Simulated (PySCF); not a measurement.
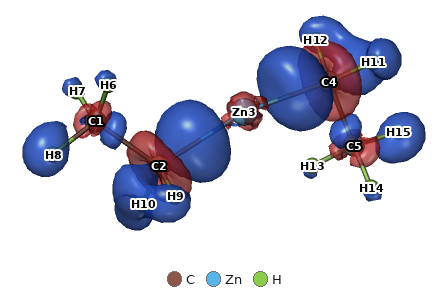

Figure. C$_{4}$H$_{10}$Zn, SMILES `CC[Zn]CC`. Fukui function f⁻ = ρ(N) − ρ(N−1) at fixed geometry, surfaces at ±0.03 e/Å³ (blue positive, red negative).

Level of theory: PBE0/def2-SVPD (PySCF), at a geometry from GFN2-xTB. No frequency check shows the geometry to be a minimum.

Cartesian coordinates (Å):

```
C1      -3.0070    0.1279   -0.3488
C2      -1.8425   -0.7053    0.1879
Zn3      0.0159    0.2217    0.1451
C4       2.0375    0.6114   -0.0933
C5       2.7666   -0.7288   -0.2020
H6      -3.1719    1.0149    0.2601
H7      -2.8281    0.4477   -1.3741
H8      -3.9297   -0.4575   -0.3403
H9      -2.0881   -1.0281    1.2013
H10     -1.7654   -1.6165   -0.4112
H11      2.4646    1.1764    0.7353
H12      2.2338    1.1910   -0.9962
H13      2.3975   -1.3155   -1.0435
H14      2.6449   -1.3208    0.7050
H15      3.8373   -0.5731   -0.3535
```

Question: Which atoms respond most to the removal of an electron?

Answer: f⁻ (Hirshfeld-condensed) is largest on Zn3 (0.18), C4 (0.14) and C2 (0.13); the vertical ionisation energy is 8.22 eV (the stability of the cation's solution wasn't checked). Condensed values hint at sites of electrophilic attack but needn't mark the atom that reacts. Shares this close don't rank the sites. Orbital relaxation makes it negative in places (0.20 e in all).

| atom | f⁻ | charge |
| --- | --- | --- |
| C1 | +0.04 | −0.13 |
| C2 | +0.13 | −0.21 |
| Zn3 | +0.18 | +0.46 |
| C4 | +0.14 | −0.22 |
| C5 | +0.04 | −0.13 |
| H6 | +0.03 | +0.03 |
| H7 | +0.03 | +0.03 |
| H8 | +0.06 | +0.03 |
| H9 | +0.06 | +0.01 |
| H10 | +0.06 | +0.01 |
| H11 | +0.06 | +0.01 |
| H12 | +0.06 | +0.01 |
| H13 | +0.03 | +0.03 |
| H14 | +0.03 | +0.03 |
| H15 | +0.06 | +0.03 |

Run time: 6.1 min on 1 thread of Arm Neoverse N1, on a shared host, peak memory 1 GiB.
